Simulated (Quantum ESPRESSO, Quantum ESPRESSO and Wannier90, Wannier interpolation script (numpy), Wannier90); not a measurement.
## Turning the moments of 2H MoBr2 monolayer

The moments of 2H MoBr2 monolayer are set along different axes. Does the Hall vector follow them, and does its size change?

Method: PBE with U = 1 eV on Mo, plane waves, spinors with spin–orbit coupling; Wannier interpolation, in Quantum ESPRESSO and Wannier90.

### Step 1. The structure

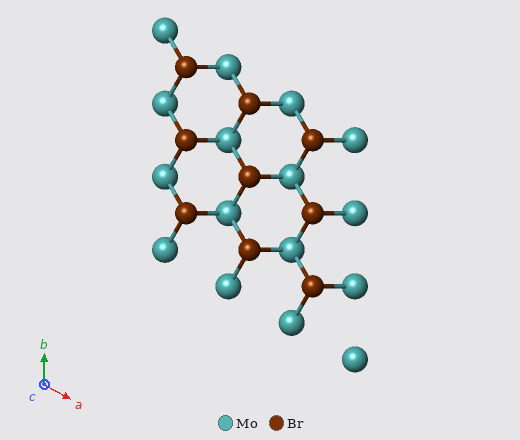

Start, viewed from above; molybdenum teal, bromine brown. 3×3×1 cells are drawn. Bonds to atoms that aren't drawn are left out. Some periodic images of atoms are drawn too.

The cell holds 3 atoms: 1 Mo and 2 Br. Cell: a = 3.491 Å, b = 3.491 Å, c = 16.550 Å, α = 90.0°, β = 90.0°, γ = 120.0°. own sheet built from covalent radii, 13 A of vacuum; start for a relaxation. Vacuum lies along c.

 

### Step 2. Coarse relaxation

The built sheet is only a guess, so atoms and in-plane cell are relaxed first, cheaply: no spin–orbit coupling and a coarse mesh. The height of the cell is held.

File relax.in:

```
&control
  calculation = 'vc-relax', prefix = 'w', outdir = './tmp', pseudo_dir = './pseudo', forc_conv_thr = 2e-03, etot_conv_thr = 1e-5, nstep = 45
/
&system
  ibrav = 0, nat = 3, ntyp = 2
  ecutwfc = 72
  occupations = 'smearing', smearing = 'fd', degauss = 0.003675
  nspin = 2
  starting_magnetization(1) = 0.214
/
&electrons
  conv_thr = 1e-09, mixing_beta = 0.4, electron_maxstep = 100
/
&ions
/
&cell
  cell_dofree = '2Dxy', press_conv_thr = 2.0
/
CELL_PARAMETERS angstrom
 3.4907600000 0.0000000000 0.0000000000
 -1.7453800000 3.0230870000 0.0000000000
 0.0000000000 0.0000000000 16.5500000000
ATOMIC_SPECIES
 Mo 1.0 Mo.upf
 Br 1.0 Br.upf
ATOMIC_POSITIONS crystal
 Mo 0.0000000000 0.0000000000 0.5000000000
 Br 0.3333333300 0.6666666700 0.6072145300
 Br 0.3333333300 0.6666666700 0.3927854700
K_POINTS automatic
 5 5 1 0 0 0
HUBBARD ortho-atomic
 U Mo-4d 1.0
```

Run with:

```
$ OMP_NUM_THREADS=1 mpirun -n 4 pw.x -nk 4 -in relax.in > relax.out
```

Log:

```text
[excerpt: banner, timings and solver notes left out]
Program PWSCF v.7.5 starts
     bravais-lattice index     =            0
     lattice parameter (alat)  =       6.5966  a.u.
     unit-cell volume          =    1178.5967 (a.u.)^3
     number of atoms/cell      =            3
     number of atomic types    =            2
     number of electrons       =        28.00
     number of Kohn-Sham states=           18
[...]
Called by h_psi:
                                        0.00s GPU  (    1435 calls)
     General routines
     Parallel routines
     Hubbard U routines
=------------------------------------------------------------------------------=
   JOB DONE.
=------------------------------------------------------------------------------=
=------------------------------------------------------------------------------=
   JOB DONE.
=------------------------------------------------------------------------------=
[key lines of the parts left out:]
!    total energy              =    -203.40126378 Ry
total magnetization       =     2.00 Bohr mag/cell
the Fermi energy is     1.5061 ev
convergence has been achieved in  19 iterations
```

Wall time 3.3 min (4 MPI ranks of Arm Neoverse V1, shared host).

Over 10 geometries the lattice constant goes from 3.491 to 3.544 Å and the thickness between the outer atoms from 3.55 to 3.45 Å; the total force ends at 0.0067 eV/Å.

### Step 3. Relaxation

A finer mesh and a tighter force limit carry the relaxation on; a new start also renews the basis for the changed cell.

File relax.in:

```
&control
  calculation = 'vc-relax', prefix = 'w', outdir = './tmp', pseudo_dir = './pseudo', forc_conv_thr = 4e-04, etot_conv_thr = 1e-5, nstep = 45
/
&system
  ibrav = 0, nat = 3, ntyp = 2
  ecutwfc = 72
  occupations = 'smearing', smearing = 'fd', degauss = 0.003675
  nspin = 2
  starting_magnetization(1) = 0.214
/
&electrons
  conv_thr = 1e-09, mixing_beta = 0.4, electron_maxstep = 100
/
&ions
/
&cell
  cell_dofree = '2Dxy', press_conv_thr = 0.5
/
CELL_PARAMETERS angstrom
 3.5437571937 0.0000000000 0.0000000000
 -1.7718785968 3.0689837546 0.0000000000
 0.0000000000 0.0000000000 16.5500000000
ATOMIC_SPECIES
 Mo 1.0 Mo.upf
 Br 1.0 Br.upf
ATOMIC_POSITIONS crystal
 Mo -0.0000000000 -0.0000000000 0.5000000000
 Br 0.3333333333 0.6666666667 0.6042960893
 Br 0.3333333333 0.6666666667 0.3957039107
K_POINTS automatic
 7 7 1 0 0 0
HUBBARD ortho-atomic
 U Mo-4d 1.0
```

Log:

```text
[excerpt: banner, timings and solver notes left out]
[banner, memory and clock lines left out]
     bravais-lattice index     =            0
     lattice parameter (alat)  =       6.6967  a.u.
     unit-cell volume          =    1214.6556 (a.u.)^3
     number of atoms/cell      =            3
     number of atomic types    =            2
     number of electrons       =        28.00
[...]
total   stress  (Ry/bohr**3)                   (kbar)     P=        0.16
   0.00000313  -0.00000000   0.00000000            0.46       -0.00        0.00
  -0.00000000   0.00000313  -0.00000000           -0.00        0.46       -0.00
   0.00000000   0.00000000  -0.00000303            0.00        0.00       -0.45
     XML data file, charge density, pseudopotentials, collected wavefunctions
                                        0.00s GPU  (     673 calls)
     Hubbard U routines
     Hubbard U routines
[key lines of the parts left out:]
!    total energy              =    -203.40143252 Ry
total magnetization       =     2.00 Bohr mag/cell
the Fermi energy is     1.4837 ev
convergence has been achieved in  15 iterations
```

Run time: 1.7 min. Hardware: 4 MPI ranks; 6.8 min of CPU time.

Over 3 geometries the lattice constant goes from 3.544 to 3.545 Å and the thickness between the outer atoms from 3.45 to 3.45 Å; the total force ends at 0.002 eV/Å.

### Step 4. Self-consistent run, Quantum ESPRESSO

Anomalous and spin Hall currents need spin–orbit coupling here, so the states are spinors from the start. The run fixes the density and the energy scale for the windows of the Wannier step. With the coupling on, the direction of the moments lowers the symmetry and decides which components may be finite.

Starting order: parallel moments, majority spin along (0.00, 0.00, 1.00).

File scf.in:

```
&control
  calculation = 'scf', prefix = 'w', outdir = './tmp', pseudo_dir = './pseudo'
/
&system
  ibrav = 0, nat = 3, ntyp = 2
  ecutwfc = 68
  occupations = 'smearing', smearing = 'gauss', degauss = 0.009996
  nbnd = 39
  noncolin = .true., lspinorb = .true.
  starting_magnetization(1) = 0.214, angle1(1) = 0.0000, angle2(1) = 0.0000
/
&electrons
  conv_thr = 1e-09, mixing_beta = 0.4, mixing_mode = 'TF', electron_maxstep = 100
/
CELL_PARAMETERS angstrom
 3.54451542 0.00000000 0.00000000
 -1.77225771 3.06964040 0.00000000
 0.00000000 0.00000000 16.55000000
ATOMIC_SPECIES
 Mo 1.0 Mo.upf
 Br 1.0 Br.upf
ATOMIC_POSITIONS crystal
 Mo 0.00000000 0.00000000 0.50000000
 Br 0.33333333 0.66666667 0.60430917
 Br 0.33333333 0.66666667 0.39569083
K_POINTS automatic
 7 7 1 0 0 0
HUBBARD ortho-atomic
 U Mo-4d 1.0
```

Run with:

```
$ OMP_NUM_THREADS=1 mpirun -n 4 pw.x -nk 4 -in scf.in > scf.out
```

Log:

```text
[excerpt: banner, timings and solver notes left out]
[banner, memory and clock lines left out]
     bravais-lattice index     =            0
     lattice parameter (alat)  =       6.6982  a.u.
     unit-cell volume          =    1215.1754 (a.u.)^3
     number of atoms/cell      =            3
     number of atomic types    =            2
     number of electrons       =        28.00
[...]
Note: The following floating-point exceptions are signalling: IEEE_UNDERFLOW_FLAG
Note: The following floating-point exceptions are signalling: IEEE_UNDERFLOW_FLAG
Note: The following floating-point exceptions are signalling: IEEE_UNDERFLOW_FLAG
Note: The following floating-point exceptions are signalling: IEEE_UNDERFLOW_FLAG
Note: The following floating-point exceptions are signalling: IEEE_UNDERFLOW_FLAG
Note: The following floating-point exceptions are signalling: IEEE_UNDERFLOW_FLAG
[key lines of the parts left out:]
total magnetization       =     0.00    -0.00     2.00 Bohr mag/cell
!    total energy              =    -203.39876047 Ry
the Fermi energy is     1.4787 ev
convergence has been achieved in  22 iterations
```

Wall time 2.8 min (4 MPI ranks); 11 min of CPU time.

This step gave:

* Fermi energy: 1.479 eV
* magnetization: 0, 0, 2 μB
* absolute magnetization: 2.04 μB

The run ends ferromagnetic, in the typed pattern.

### Step 5. States on the Wannier mesh

This interface needs every point of a uniform mesh, without symmetry, and many empty states for the outer window.

File nscf.in:

```
&control
  calculation = 'nscf', prefix = 'w', outdir = './tmp', pseudo_dir = './pseudo', verbosity = 'low'
/
&system
  ibrav = 0, nat = 3, ntyp = 2
  ecutwfc = 68
  occupations = 'smearing', smearing = 'gauss', degauss = 0.009996
  nbnd = 102
  noncolin = .true., lspinorb = .true.
  starting_magnetization(1) = 0.214, angle1(1) = 0.0000, angle2(1) = 0.0000
  nosym = .true., noinv = .true.
/
&electrons
  conv_thr = 1e-09, mixing_beta = 0.4, mixing_mode = 'TF', electron_maxstep = 100, diago_full_acc = .true.
/
CELL_PARAMETERS angstrom
 3.54451542 0.00000000 0.00000000
 -1.77225771 3.06964040 0.00000000
 0.00000000 0.00000000 16.55000000
ATOMIC_SPECIES
 Mo 1.0 Mo.upf
 Br 1.0 Br.upf
ATOMIC_POSITIONS crystal
 Mo 0.00000000 0.00000000 0.50000000
 Br 0.33333333 0.66666667 0.60430917
 Br 0.33333333 0.66666667 0.39569083
K_POINTS crystal
25
 0.0000000000 0.0000000000 0.0000000000 0.04000000
 0.0000000000 0.2000000000 0.0000000000 0.04000000
 0.0000000000 0.4000000000 0.0000000000 0.04000000
 ... (the rest of the uniform mesh)
HUBBARD ortho-atomic
 U Mo-4d 1.0
```

Run with:

```
$ OMP_NUM_THREADS=1 mpirun -n 4 pw.x -nk 4 -in nscf.in > nscf.out
```

Log:

```text
[excerpt: banner, timings and solver notes left out]
[banner, memory and clock lines left out]
     bravais-lattice index     =            0
     lattice parameter (alat)  =       6.6982  a.u.
     unit-cell volume          =    1215.1754 (a.u.)^3
     number of atoms/cell      =            3
     number of atomic types    =            2
     number of electrons       =        28.00
     number of Kohn-Sham states=          102
     kinetic-energy cutoff     =      68.0000  Ry
     charge density cutoff     =     272.0000  Ry
[...]
Hubbard U routines
Note: The following floating-point exceptions are signalling: IEEE_UNDERFLOW_FLAG
Note: The following floating-point exceptions are signalling: IEEE_UNDERFLOW_FLAG
Note: The following floating-point exceptions are signalling: IEEE_UNDERFLOW_FLAG
Note: The following floating-point exceptions are signalling: IEEE_UNDERFLOW_FLAG
Note: The following floating-point exceptions are signalling: IEEE_UNDERFLOW_FLAG
Note: The following floating-point exceptions are signalling: IEEE_UNDERFLOW_FLAG
Note: The following floating-point exceptions are signalling: IEEE_UNDERFLOW_FLAG
[key lines of the parts left out:]
the Fermi energy is     1.5062 ev
```

The job ended after 9.1 min (4 MPI ranks; 36 min of CPU time).

### Step 6. Overlaps, projections and spin matrices

Overlaps between neighbouring points give spreads and the position operator; the spin matrices serve the spin current.

File pw2wan.in:

```
&inputpp
  outdir = './tmp', prefix = 'w', seedname = 'w'
  write_mmn = .true., write_amn = .true., write_spn = .true., spn_formatted = .true.
/
```

Run with:

```
$ OMP_NUM_THREADS=1 mpirun -n 4 pw2wannier90.x -in pw2wan.in > pw2wannier90.out
```

Log:

```text
[excerpt: banner, timings and solver notes left out]
[banner, memory and clock lines left out]
     Reading nscf_save data
     ./tmp/w.save/
     IMPORTANT: XC functional enforced from input :
     Exchange-correlation= PBE
                           (   1   4   3   4   0   0   0)
     Any further DFT definition will be discarded
     Please, verify this is what you really want
     Reading collected, re-writing distributed wavefunctions
      Spin CASE ( non-collinear )
  Wannier mode is: standalone
  -----------------
  *** Reading nnkp
  -----------------
[...]
0.000000    0.000000    2.334593  2  1  1    1.000000
[... cut ...]
  *** Compute  A projections
  Number of local k points =       25
  AMN calculated
  ---------------
  *** Compute  M
  ---------------
  Number of local k points =       25
  MMN calculated
  ------------------
  *** Compute  Spin
  ------------------
  Number of local k points =       25
  SPIN calculated
  *** Orbital terms are not computed
  *** SHC terms are not computed
  ----------------
  *** Write bands
  ----------------
  *** Plot info is not printed
  *** Parity info is not printed
  ------------
  *** Stop pp
  ------------
     Internal routines:
     Internal routines:
```

Elapsed: 55 s, on 4 MPI ranks.

### Step 7. Wannier90

The subspace is chosen for smoothness across the zone with the frozen states kept; with no localisation steps the functions are the projections of the trial orbitals on that subspace.

File w.win:

```
num_wann = 28
num_bands = 94
exclude_bands = 1-8
dis_win_max = 20.34
dis_froz_max = 3.45
dis_num_iter = 40
dis_conv_tol = 1e-7
dis_mix_ratio = 0.8
num_iter = 0
conv_tol = 1e-6
conv_window = 4
num_print_cycles = 50
guiding_centres = true
spinors = true
spn_formatted = true
write_u_matrices = true
begin projections
f=0.000000,0.000000,0.500000:s;d
f=0.333333,0.666667,0.604309:s;p
f=0.333333,0.666667,0.395691:s;p
end projections
begin unit_cell_cart
ang
 3.54451542 0.00000000 0.00000000
 -1.77225771 3.06964040 0.00000000
 0.00000000 0.00000000 16.55000000
end unit_cell_cart
begin atoms_frac
Mo 0.00000000 0.00000000 0.50000000
Br 0.33333333 0.66666667 0.60430917
Br 0.33333333 0.66666667 0.39569083
end atoms_frac
mp_grid = 5 5 1
begin kpoints
 0.0000000000 0.0000000000 0.0000000000
 0.0000000000 0.2000000000 0.0000000000
 0.0000000000 0.4000000000 0.0000000000
 ... (the rest of the uniform mesh)
end kpoints
```

Run with:

```
$ OMP_NUM_THREADS=1 mpirun -n 4 wannier90.x w > wannier90.out
```

Log:

```text
[excerpt: banners, tables of k-points and intermediate centres left out]
                                    SYSTEM
                                    ------
                              Lattice Vectors (Ang)
                    a_1     3.544515   0.000000   0.000000
                    a_2    -1.772258   3.069640   0.000000
                    a_3     0.000000   0.000000  16.550000
                   Unit Cell Volume:     180.07042  (Ang^3)
                        Reciprocal-Space Vectors (Ang^-1)
                    b_1     1.772650   1.023440  -0.000000
[...]
 All done: wannier90 exiting
```

Wannier90's subspace iteration was stopped at its cap, which is common practice; the check of the interpolation is the first test of the model.

Read from the output:

```yaml
gauge_invariant_spread: 34.50 Å²
diagonal_spread: 0.05331 Å²
off_diagonal_spread: 9.131 Å²
total_spread: 43.69 Å²
```

Interpolated by postw90 (geninterp) along a path through the zone, the model misses the run's bands near the Fermi energy by 20 meV r.m.s. (95 meV at most).

(Continued in part 2 of 2.)

[Logs and program files are shortened in this print: banners, set-up blocks, solver, clock and traceback lines can be left out without a mark of their own.]

[Logs are printed without paths, hosts, clocks, repeated set-up lines and the standing remarks that a program may print on its own settings, such as how far it seeks lower states.]

[Hosts, paths, dates, database ids (printed as entryN), source tags and the programs' standing remarks are cut or masked in the printed files.]

[Where a cell is said to come from a database of computed structures, the database is the Materials Project.]

[Lattice constants of own cells that a recipe calls measured were typed without a cited source.]
